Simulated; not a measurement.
# GeH2BrF3: geometry relaxation

The run: geometry relaxation of GeH2BrF3. Method and program: RKS PBE0/def2-SVP.

The input holds or restrains some coordinates. It belongs to a series of runs on one base structure; here: pulled along the bonds that form and break, towards end B. Figures and captions count atoms from 1; the log counts them from 0 in places.

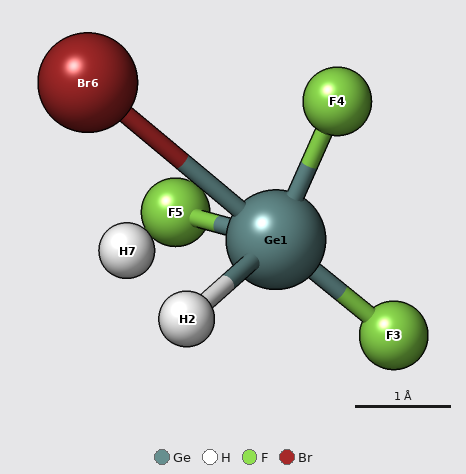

Figure 1. The structure as given in the input (ball-and-stick view, seen at a tilt; atoms are numbered from 1 in the order of the input). Sticks mark near contacts.

## The input
```yaml
crystal:
  periodic: [false, false, false]
  atoms:
    - { symbol: Ge, position_ang: [0.0, 0.0, 0.0] }
    - { symbol: H, position_ang: [0.0, 0.0, 1.9] }
    - { symbol: F, position_ang: [1.5842, 0.0, -0.5594] }
    - { symbol: F, position_ang: [-0.7913, 1.3709, -0.5594] }
    - { symbol: F, position_ang: [-0.7913, -1.3709, -0.5594] }
    - { symbol: Br, position_ang: [-2.5623, 0.0, 0.8514] }
    - { symbol: H, position_ang: [-0.9607, 0.0, 1.9922] }
basis:
  gaussian: { orbitals: def2-SVP }
hamiltonian:
  xc: pbe0
relax:
  f_tol: 0.15
  max_steps: 25
  restrain:
    - { distance: [0, 5], at: 2.4, k: 30.0 }
    - { distance: [6, 1], at: 0.66, k: 30.0 }
    - { distance: [0, 1], at: 2.75, k: 30.0 }
    - { distance: [6, 5], at: 2.75, k: 30.0 }
```

Hardware: 4 threads of Arm Neoverse V1, 24 GiB of memory available, shared host.

Launched with:
```bash
dft run input.yaml --threads 4 --pin off --max-ram 5120MiB --backend cpu --events-out ev --progress --plain --runs-dir out
```

## Log
```
The last accepted step is kept in [file] (removed where the run ends without a failure and the disk answers)
Engine: dft, aarch64-unknown-linux-gnu
Functional definition: PBE0
  parameter a = 0.25
  parameter kappa = 0.804
  parameter beta = 0.06672455060314922
  exchange = (1 - a)*pbe_x(kappa = kappa, mu = beta*pi^2/3) + a*exact_x
  correlation = pbe_c(beta = beta)
1198 factors; integrals over basis functions are off by at most 4.8e-4 eV
mean field evaluation 1: about -134697.4176 eV, gradient 5.3e1 eV
mean field evaluation 2: about -134686.5194 eV, gradient 9.4e1 eV
mean field evaluation 4: about -134702.2694 eV, gradient 4.3e0 eV
mean field evaluation 8: about -134702.3385 eV, gradient 1.6e-1 eV
mean field evaluation 16: about -134702.3386 eV, gradient 1.1e-4 eV
mean field -134702.33859565 eV, -4950.2196388657 hartree, gradient 4.4e-5 eV, S^2 0.000000; 0 other end points of the search recorded, 0 dependent functions left out
the calculation of the forces begins
reference -134702.33861894 eV, -4950.2196397215 hartree; 48, 48 occupied and 68, 68 virtual orbitals, 1198 factors
relax step   1: F+E_penalty+E_count = -134702.33859565 eV  Δ(F+E_penalty+E_count) = +0.000e0 eV  max|allowed force component| = 2.372e0 eV/Å  E_restraint = 22.79587939 eV  max|allowed force component, restraints' pulls added| = 2.701e1 eV/Å  Δτ_max = 0.0000 Å  (31 SCF iters, accepted)
  distance Ge 0 - Br 5 = 2.7000 Å
  distance H 6 - H 1 = 0.9651 Å
  distance Ge 0 - H 1 = 1.9000 Å
  distance H 6 - Br 5 = 1.9664 Å
these checks for a lower state are left out or cut short: starts, cluster_reference, orbital_swaps, neighbouring_geometries, increment
1198 factors; integrals over basis functions are off by at most 4.0e-4 eV
mean field -134702.11827135 eV, -4950.2115420969 hartree, gradient 4.7e-5 eV, S^2 0.000000; 0 other end points of the search recorded, 0 dependent functions left out
[... from here on the field's lines of each further geometry are left out, up to the last ...]
relax step   2: F+E_penalty+E_count = -134702.11827135 eV  Δ(F+E_penalty+E_count) = +2.203e-1 eV  max|allowed force component| = 2.750e0 eV/Å  E_restraint = 9.30822306 eV  max|allowed force component, restraints' pulls added| = 1.624e1 eV/Å  Δτ_max = 0.1948 Å  (40 SCF iters, accepted)
relax step   3: F+E_penalty+E_count = -134702.51000303 eV  Δ(F+E_penalty+E_count) = -3.917e-1 eV  max|allowed force component| = 4.331e0 eV/Å  E_restraint = 1.77535256 eV  max|allowed force component, restraints' pulls added| = 7.357e0 eV/Å  Δτ_max = 0.1946 Å  (39 SCF iters, accepted)
relax step   4: F+E_penalty+E_count = -134703.90225153 eV  Δ(F+E_penalty+E_count) = -1.392e0 eV  max|allowed force component| = 4.129e0 eV/Å  E_restraint = 0.01795685 eV  max|allowed force component, restraints' pulls added| = 3.686e0 eV/Å  Δτ_max = 0.1934 Å  (37 SCF iters, accepted)
relax step   5: F+E_penalty+E_count = -134704.54569561 eV  Δ(F+E_penalty+E_count) = -6.434e-1 eV  max|allowed force component| = 2.960e0 eV/Å  E_restraint = 0.03458293 eV  max|allowed force component, restraints' pulls added| = 1.678e0 eV/Å  Δτ_max = 0.1942 Å  (32 SCF iters, accepted)
relax step   6: F+E_penalty+E_count = -134704.91512935 eV  Δ(F+E_penalty+E_count) = -3.694e-1 eV  max|allowed force component| = 1.417e0 eV/Å  E_restraint = 0.08163924 eV  max|allowed force component, restraints' pulls added| = 1.163e0 eV/Å  Δτ_max = 0.1915 Å  (31 SCF iters, accepted)
relax step   7: F+E_penalty+E_count = -134705.17222620 eV  Δ(F+E_penalty+E_count) = -2.571e-1 eV  max|allowed force component| = 1.313e0 eV/Å  E_restraint = 0.10963781 eV  max|allowed force component, restraints' pulls added| = 1.758e0 eV/Å  Δτ_max = 0.1922 Å  (31 SCF iters, accepted)
relax step   8: F+E_penalty+E_count = -134705.41651421 eV  Δ(F+E_penalty+E_count) = -2.443e-1 eV  max|allowed force component| = 1.287e0 eV/Å  E_restraint = 0.09809743 eV  max|allowed force component, restraints' pulls added| = 1.156e0 eV/Å  Δτ_max = 0.2000 Å  (29 SCF iters, accepted)
relax step   9: F+E_penalty+E_count = -134705.50877697 eV  Δ(F+E_penalty+E_count) = -9.226e-2 eV  max|allowed force component| = 1.569e0 eV/Å  E_restraint = 0.08221228 eV  max|allowed force component, restraints' pulls added| = 4.516e-1 eV/Å  Δτ_max = 0.1949 Å  (30 SCF iters, accepted)
relax step  10: F+E_penalty+E_count = -134705.52806746 eV  Δ(F+E_penalty+E_count) = -1.929e-2 eV  max|allowed force component| = 1.668e0 eV/Å  E_restraint = 0.07627592 eV  max|allowed force component, restraints' pulls added| = 2.979e-1 eV/Å  Δτ_max = 0.0833 Å  (29 SCF iters, accepted)
the calculation of the forces begins
reference -134705.54575534 eV, -4950.3374998106 hartree; 48, 48 occupied and 68, 68 virtual orbitals, 1198 factors
relax step  11: F+E_penalty+E_count = -134705.54573259 eV  Δ(F+E_penalty+E_count) = -1.767e-2 eV  max|allowed force component| = 1.449e0 eV/Å  E_restraint = 0.08684745 eV  max|allowed force component, restraints' pulls added| = 5.951e-2 eV/Å  Δτ_max = 0.0594 Å  (30 SCF iters, accepted)
```

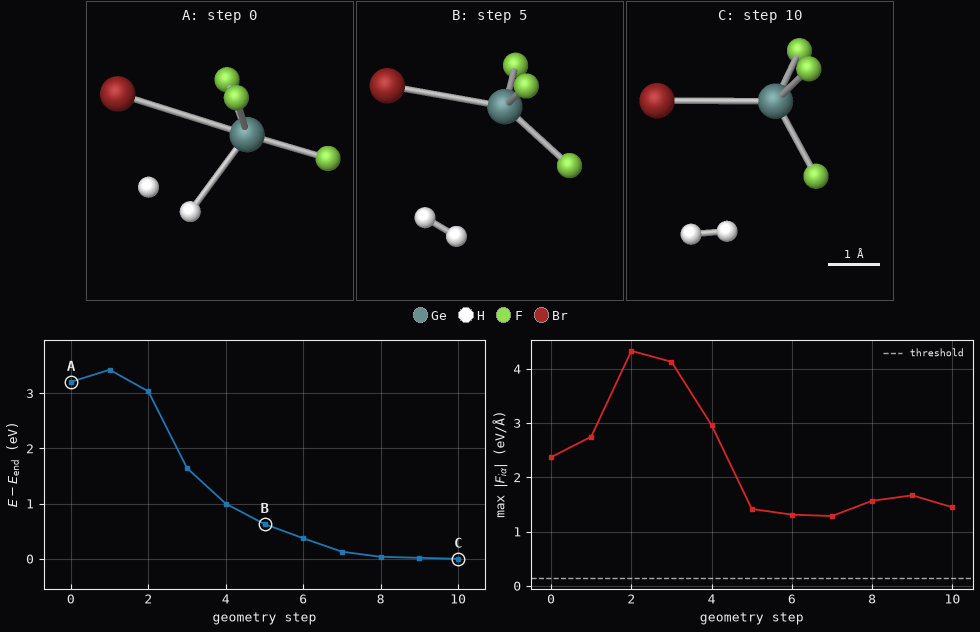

Figure 2. Frames of the restrained relaxation (ball-and-stick view, seen on its broad side) above the curves, on which the letters mark them (the first geometry is step 0 here and step 1 in the log).

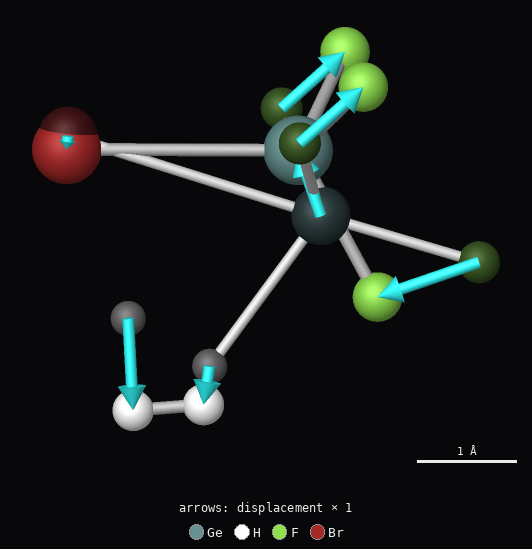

Figure 3. Start (faint) and end (solid) with the displacements as teal arrows, at true length (ball-and-stick view, seen on its broad side). The two geometries are laid on each other by the best rigid fit. The atom that moves furthest after the best rigid fit is F3 (1.09 Å). Largest moves by element: F 1.09 Å, H 0.94 Å, Ge 0.71 Å, Br 0.14 Å. Among the contacts that change: Ge1–H2 1.900 → 2.763 Å, Ge1–Br6 2.700 → 2.351 Å, H2–H7 0.965 → 0.716 Å, Ge1–F3 1.680 → 1.708 Å. New bonds form: H2–H7 (0.97 → 0.72 Å). Among the angles that change: F3–Ge1–Br6 178.9° → 118.9°, F4–Ge1–Br6 70.0° → 109.1°, F3–Ge1–F4 109.5° → 105.5°. Over 10 geometry steps the energy falls by 3.207 eV. Largest force component: 2.4 eV/Å at the start, 1.4 eV/Å at the end. (Atoms are counted from 1 in the order of the input.)

```
  distance Ge 0 - Br 5 = 2.3511 Å
  distance H 6 - H 1 = 0.7163 Å
  distance Ge 0 - H 1 = 2.7634 Å
  distance H 6 - Br 5 = 2.7570 Å
1198 factors; integrals over basis functions are off by at most 3.2e-4 eV
mean field -134705.54573259 eV, -4950.3374989743 hartree, gradient 1.5e-5 eV, S^2 0.000000; 1 other end points of the search recorded, 0 dependent functions left out
the calculation of the forces begins
reference -134705.54575535 eV, -4950.3374998106 hartree; 48, 48 occupied and 68, 68 virtual orbitals, 1198 factors
Total energy: -134705.54575535 eV, -4950.3374998106 hartree
Atom 0 at    -0.573389    -0.000137    -0.403480 Å, force    -1.316138     0.000362     0.418032 eV/Å
Atom 1 at     0.161789     0.000729     2.260332 Å, force     1.448854     0.002243    -0.708633 eV/Å
Atom 2 at     0.961083    -0.000283     0.347410 Å, force     0.006618    -0.000098    -0.014707 eV/Å
Atom 3 at    -0.592782     1.383376    -1.402913 Å, force     0.002991     0.012749     0.001462 eV/Å
Atom 4 at    -0.592887    -1.383324    -1.403363 Å, force     0.002854    -0.012738     0.001767 eV/Å
Atom 5 at    -2.498028    -0.000042     0.946920 Å, force     1.030004    -0.000344    -0.978574 eV/Å
Atom 6 at    -0.387186    -0.000319     2.720492 Å, force    -1.175184    -0.002174     1.280652 eV/Å
Dipole moment:    -0.200851    -0.000072     0.210577 e Å
```

## Trajectory as extended XYZ (Å, eV, eV/Å), 11 frames, from step=1 to step=11
```
7
Properties=species:S:1:pos:R:3:forces:R:3 step=1 energy=-134702.33860
Ge    0.0000    0.0000    0.0000   -1.7707   0.0000   2.1464
H     0.0000    0.0000    1.9000    0.5768   0.0000  -1.0817
F     1.5842    0.0000   -0.5594    1.0039   0.0000  -0.1523
F    -0.7913    1.3709   -0.5594    0.9916   1.7432  -1.0590
F    -0.7913   -1.3709   -0.5594    0.9916  -1.7432  -1.0590
Br   -2.5623    0.0000    0.8514   -0.5474   0.0000   2.3724
H    -0.9607    0.0000    1.9922   -1.2458   0.0000  -1.1669
7
Properties=species:S:1:pos:R:3:forces:R:3 step=2 energy=-134702.11827
Ge   -0.0752    0.0000   -0.1167   -1.7229   0.0000   1.8013
H    -0.0162    0.0000    2.0941    1.1017   0.0000   0.1371
F     1.5766    0.0000   -0.5565   -0.1690   0.0000   0.4319
F    -0.7959    1.4110   -0.5888    0.7743   2.7498  -1.6355
F    -0.7959   -1.4110   -0.5888    0.7743  -2.7498  -1.6355
Br   -2.6163    0.0000    0.7369   -0.3100   0.0000   1.0456
H    -0.7985    0.0000    2.0851   -0.4485   0.0000  -0.1448
7
Properties=species:S:1:pos:R:3:forces:R:3 step=3 energy=-134702.51000
Ge   -0.2028    0.0000   -0.2318   -0.5962   0.0000   1.8365
H     0.0191    0.0000    2.2810    4.3313   0.0000   0.6133
F     1.5322    0.0000   -0.5257   -1.7049   0.0000   0.6671
F    -0.7909    1.4805   -0.6380    0.8457   3.1971  -1.8374
F    -0.7909   -1.4805   -0.6380    0.8457  -3.1971  -1.8374
Br   -2.6306    0.0000    0.5988    0.0547   0.0000   0.8679
H    -0.6574    0.0000    2.2190   -3.7763   0.0000  -0.3101
7
Properties=species:S:1:pos:R:3:forces:R:3 step=4 energy=-134703.90225
Ge   -0.3710    0.0000   -0.2502   -0.8282   0.0000   0.2145
H     0.1031    0.0000    2.4468    4.1294   0.0000   0.7750
F     1.3887    0.0000   -0.4364   -1.7096   0.0000   0.8283
F    -0.7166    1.5741   -0.7901    0.7501   0.7435  -0.8245
F    -0.7166   -1.5741   -0.7901    0.7501  -0.7435  -0.8245
Br   -2.6466    0.0000    0.5629    0.7375   0.0000   0.4958
H    -0.5625    0.0000    2.3225   -3.8291   0.0000  -0.6647
7
Properties=species:S:1:pos:R:3:forces:R:3 step=5 energy=-134704.54570
Ge   -0.4761    0.0000   -0.2676   -0.4998   0.0000  -0.2719
H     0.1663    0.0000    2.4312    2.9604   0.0000   0.3391
F     1.2774    0.0000   -0.2772   -1.1832   0.0000   0.8030
F    -0.6415    1.5967   -0.9018    0.1696  -0.3143  -0.3252
F    -0.6415   -1.5967   -0.9018    0.1696   0.3143  -0.3252
Br   -2.6800    0.0000    0.6365    1.1010   0.0000   0.0309
H    -0.5259    0.0000    2.3463   -2.7175   0.0000  -0.2508
7
Properties=species:S:1:pos:R:3:forces:R:3 step=6 energy=-134704.91513
Ge   -0.5206    0.0000   -0.3086   -0.3434   0.0000   0.1090
H     0.2125    0.0000    2.3491    1.4173   0.0000  -0.0517
F     1.2158    0.0000   -0.0959   -1.1626   0.0000   0.5464
F    -0.6233    1.5848   -0.9952    0.0325  -0.5956  -0.2726
F    -0.6233   -1.5848   -0.9952    0.0325   0.5956  -0.2726
Br   -2.6685    0.0000    0.7040    1.1954   0.0000  -0.2493
H    -0.5140    0.0000    2.4073   -1.1716   0.0000   0.1908
7
Properties=species:S:1:pos:R:3:forces:R:3 step=7 energy=-134705.17223
Ge   -0.5576    0.0000   -0.3489   -0.0775   0.0000   0.7392
H     0.2363    0.0000    2.2799    0.8550   0.0000  -0.0615
F     1.1437    0.0000    0.0822   -1.3126   0.0000   0.1646
F    -0.6078    1.5536   -1.0910   -0.0381  -0.5305  -0.3195
F    -0.6078   -1.5536   -1.0910   -0.0381   0.5305  -0.3195
Br   -2.6470    0.0000    0.7716    1.2369   0.0000  -0.5161
H    -0.4811    0.0000    2.4626   -0.6256   0.0000   0.3128
7
Properties=species:S:1:pos:R:3:forces:R:3 step=8 energy=-134705.41651
Ge   -0.5626    0.0000   -0.3226   -0.5561   0.0000  -0.0773
H     0.2357    0.0000    2.3121    1.1437   0.0001  -0.1694
F     1.0938    0.0000    0.1942   -0.8768   0.0000   0.2235
F    -0.6083    1.4427   -1.2575   -0.0395  -0.3453   0.0582
F    -0.6083   -1.4427   -1.2575   -0.0395   0.3453   0.0582
Br   -2.6150    0.0000    0.8477    1.2872   0.0000  -0.5938
H    -0.4566    0.0000    2.5489   -0.9190  -0.0001   0.5005
7
Properties=species:S:1:pos:R:3:forces:R:3 step=9 energy=-134705.50878
Ge   -0.5816    0.0000   -0.3577   -0.9022   0.0000   0.3314
H     0.2498    0.0000    2.2778    1.5687   0.0000  -0.3797
F     0.9876    0.0000    0.3576   -0.4516   0.0000  -0.2348
F    -0.5988    1.4010   -1.3413    0.0176  -0.1360   0.0497
F    -0.5988   -1.4010   -1.3413    0.0176   0.1360   0.0497
Br   -2.5782    0.0000    0.8917    1.1937   0.0000  -0.7727
H    -0.4015    0.0000    2.5785   -1.4437   0.0000   0.9563
7
Properties=species:S:1:pos:R:3:forces:R:3 step=10 energy=-134705.52807
Ge   -0.5768    0.0000   -0.3840   -1.2028   0.0000   0.3578
H     0.1994   -0.0001    2.2637    1.6683  -0.0005  -0.6853
F     0.9680    0.0000    0.3566   -0.1290   0.0000  -0.0990
F    -0.5945    1.3894   -1.3791    0.0105  -0.0500   0.0288
F    -0.5944   -1.3894   -1.3791    0.0104   0.0501   0.0288
Br   -2.5312    0.0000    0.9260    1.1022   0.0000  -0.8963
H    -0.3919    0.0001    2.6613   -1.4596   0.0005   1.2652
7
Properties=species:S:1:pos:R:3:forces:R:3 step=11 energy=-134705.54573
Ge   -0.5734   -0.0001   -0.4035   -1.3161   0.0004   0.4180
H     0.1618    0.0007    2.2603    1.4489   0.0022  -0.7086
F     0.9611   -0.0003    0.3474    0.0066  -0.0001  -0.0147
F    -0.5928    1.3834   -1.4029    0.0030   0.0127   0.0015
F    -0.5929   -1.3833   -1.4034    0.0029  -0.0127   0.0018
Br   -2.4980    0.0000    0.9469    1.0300  -0.0003  -0.9786
H    -0.3872   -0.0003    2.7205   -1.1752  -0.0022   1.2807
```

## Results in brief

- outcome: converged under the restraints of the input
- total energy: −134705.5458 eV
- mean-field energy: −134705.5458 eV
- largest force (length of the vector) at the end, held atoms and coordinates included: 1.738 eV/Å
- wall time: 25 s (CPU time 94 s)
- peak memory: 0.33 GiB
